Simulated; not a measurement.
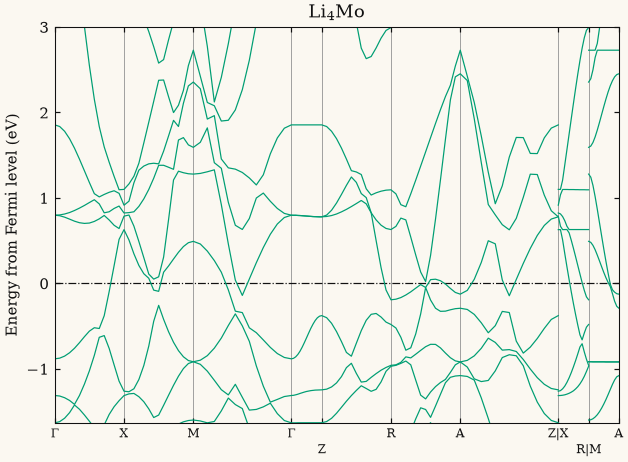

Band structure. Energies are counted from the Fermi level.

Structure: Li4Mo, space group P4/mmm, 5 atoms in the cell.

Computed with an electronic-structure code: DFT PBE, scalar-relativistic, plane waves, PAW, no spin polarisation, 12×12×6 k mesh, Gaussian smearing of 0.1 eV.

Question: Is there a gap at the Fermi level?

Answer: A metal: bands cross the Fermi level along this path.

Question: By band count a gap could open at this filling. What closes it?

Answer: The last band that the electron count would fill rises to 0.63 eV above the Fermi level at X, leaving holes there, and the next band dips to 0.19 eV below it at R, holding electrons: an overlap of 0.82 eV.

Question: Which levels at M lie nearest to the Fermi level?

Answer: At M the nearest levels lie 0.92 eV below and 0.49 eV above the Fermi level.

The structure is an invented one, so it need not be a known or stable phase.

Cost: the PBE single point behind this (5 atoms in its input) took 89 s on one thread of Arm Neoverse V1, with a peak memory of 0.47 GiB. The host was shared, and the program was a development build.
